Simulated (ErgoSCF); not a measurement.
**C4H8O (2-butanone) at KT3/cc-pVDZ (Cartesian functions)**

Aim: the energy change on altering one bond length of C4H8O (2-butanone) at KT3/cc-pVDZ (Cartesian functions), from 2 runs. 

The results are computed with ErgoSCF 3.8.

2 further runs of the same task are left out: 1 that didn't finish, 1 set aside as unsound or not needed.

**1. Starting point**

C4H8O has 13 atoms, charge 0, and is taken as a singlet. SMILES: `CCC(C)=O`. The coordinates come from a PBE0-D4/def2-TZVP relaxation. This is one conformer, not always the lowest.

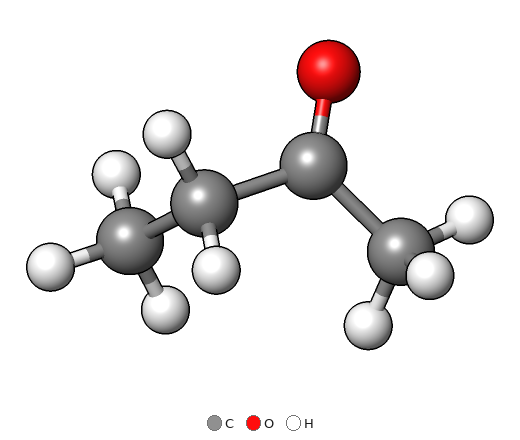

Viewed from a chosen angle; carbon grey, oxygen red, hydrogen white.

**2. A single-point energy at KT3/cc-pVDZ (Cartesian functions)**

File run.inp:

```
set_nthreads("env")
molecule_inline Angstrom
C  -1.145600 1.128600 -0.438000
C  0.104000 0.866600 0.400200
C  0.917600 -0.253800 -0.206600
C  0.580900 -1.652300 0.236700
O  1.778900 -0.032900 -1.021800
H  -1.729800 1.946300 -0.012200
H  -0.871200 1.401500 -1.458700
H  -1.791800 0.248500 -0.484700
H  -0.181700 0.612400 1.425300
H  0.731300 1.759600 0.423400
H  -0.499800 -1.816400 0.230900
H  0.914800 -1.787200 1.270500
H  1.077500 -2.382200 -0.399800
EOF
basis = "cc-pVDZ"
use_6_d_functions = 1
scf.output_mulliken_pop = 1
tmpdir = "."
scf.use_diagonalization = 1
scf.max_number_of_iterations = 80
run "KT3"
```

The basis set cc-pVDZ is read from a file made from the Basis Set Exchange's data (not shown).

On the command line:

```bash
ergo < run.inp
```

Output (excerpt; [...] marks lines left out):

```text
[...]
INMA  use_6_d_functions := 1
[...]
INSC Energy   1 =        -87.17874338081
[...]
INDE E_LUMO =         -0.04400271455
[...]
INSC Energy  20 =       -236.03100834981  ( diff     -0.000000000005798 )
[...]
RESC CONVERGED after  20 iterations.
RESC FINAL ENERGY:       -236.03100834981
[...]
INSC SCF: dipole_moment_x [atomic units] =      -0.75593201
INSC SCF: dipole_moment_y [atomic units] =      -0.13286567
INSC SCF: dipole_moment_z [atomic units] =       0.63687444
[...]
```

It took 2.5 min on 1 thread of Intel Xeon Platinum 8259CL at 2.50GHz (Skylake/Cascade Lake), shared host; peak memory 0.27 GiB.

**3. The distorted shape at the same level**

File job.ego:

```
set_nthreads(1)
molecule_inline Angstrom
C       -1.083153       1.115507      -0.396112
C        0.104000       0.866600       0.400200
C        0.917600      -0.253800      -0.206600
C        0.580900      -1.652300       0.236700
O        1.778900      -0.032900      -1.021800
H       -1.667353       1.933207       0.029688
H       -0.808753       1.388407      -1.416812
H       -1.729353       0.235407      -0.442812
H       -0.181700       0.612400       1.425300
H        0.731300       1.759600       0.423400
H       -0.499800      -1.816400       0.230900
H        0.914800      -1.787200       1.270500
H        1.077500      -2.382200      -0.399800
EOF
scf.use_diagonalization = 1
use_6_d_functions = 1
spin_polarization = 0
tmpdir = "."
scf.max_number_of_iterations = 80
basis = "cc-pVDZ"
scf.output_mulliken_pop = 1
run "KT3"
```

The basis set cc-pVDZ is read from a file made from the Basis Set Exchange's data (not shown).

On the command line:

```bash
ergo job.ego
```

Output (excerpt; [...] marks lines left out):

```text
[...]
INMA  use_6_d_functions := 1
[...]
INSC Energy   1 =        -87.30547042530
[...]
INDE E_LUMO =         -0.04389114006
[...]
INSC Energy  20 =       -236.02749264693  ( diff     -0.000000000004150 )
[...]
RESC CONVERGED after  20 iterations.
RESC FINAL ENERGY:       -236.02749264693
[...]
INSC SCF: dipole_moment_x [atomic units] =      -0.74127759
INSC SCF: dipole_moment_y [atomic units] =      -0.13778604
INSC SCF: dipole_moment_z [atomic units] =       0.64607460
[...]
```

Wall time 2.5 min (1 thread of Intel Xeon Platinum 8259CL at 2.50GHz (Skylake/Cascade Lake), shared host); peak memory 0.64 GiB.

**4. Results**

At KT3/cc-pVDZ (Cartesian functions):

| quantity | value |
| --- | --- |
| first shape: total energy | -236.03101 Eh |
| first shape: dipole moment | 2.53 D |
| distorted shape: total energy | -236.02749 Eh |
| distorted shape: dipole moment | 2.52 D |
| energy change with the C1–C2 bond shortened from 1.527 to 1.451 Å | 0.096 eV |

With the C1–C2 bond shortened from 1.527 to 1.451 Å the energy rises by 0.10 eV (9.2 kJ/mol). The first shape isn't relaxed at this level, so the change isn't measured from a minimum. Mulliken charges (first shape) run from -0.23 on O5 to +0.07 on C4; they depend strongly on the basis.
